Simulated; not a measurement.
# Screening of a field by Al₂O₃ (0001), 6 units

Al₂O₃ (0001), 6 units in a weak electric field along the normal (PBE in the unnamed code), with the atoms held in place. The curve is the change of the local field over that of the applied one, averaged over planes and then over 2.2 Å along z; ticks mark the 12 atomic layers.

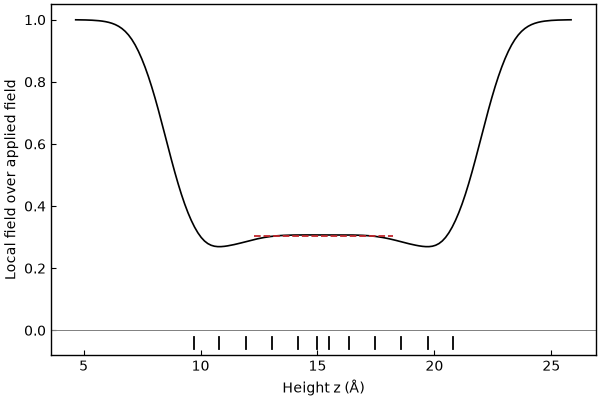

At the edges of the plot the field comes close to the applied one. In the middle it averages 0.30 of the applied field (dashed), whose inverse, about 3.3, is a rough figure for the permittivity of the interior across the layers, from the electrons alone since the atoms are held.

Unless a measurement is named, the values are calculated.

Wall times in the study that this comes from, which may hold more runs than are used here (unnamed code, SCF, PBE, Al2O3, 30 atoms, k-mesh 6×6×1, cutoff 420 eV): 2 runs, 25 to 27 s each, on 4 threads of Intel Xeon at 2.70GHz, shared host.
